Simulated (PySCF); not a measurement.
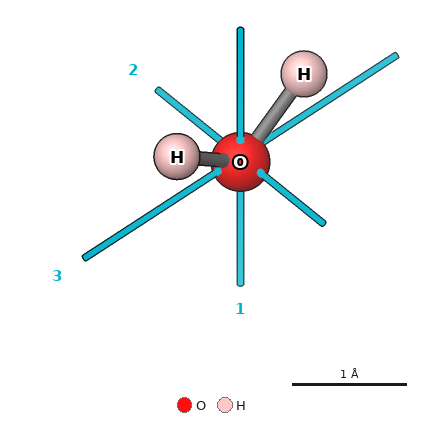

The three principal axes of inertia are drawn and numbered. Distant atoms are faded towards the background colour. The computed structure is the end point of a PBE0-D3(BJ)/def2-SVP optimisation. No frequency run is at hand to confirm it as a minimum. Masses are those of the most abundant isotopes; constants are for the rigid equilibrium geometry.

Which line is the a axis (least moment of inertia), which b and which c?

a is line 3, b is line 1, c is line 2; the moments are 0.640, 1.15, 1.79 u Å².

What kind of rotor is it, and what are its rotational constants in cm⁻¹?

An asymmetric top (C2v): A = 26.3, B = 14.7, C = 9.43 cm⁻¹. Ray's parameter κ is −0.38, nearer the prolate limit.

Time and hardware: the PBE0-D3(BJ)/def2-SVP geometry optimisation behind this (3 atoms in its input) needed 0.62 s of wall time on one thread of Arm Neoverse V2, with a peak memory of 0.22 GiB. The host was shared, so the time is rough.
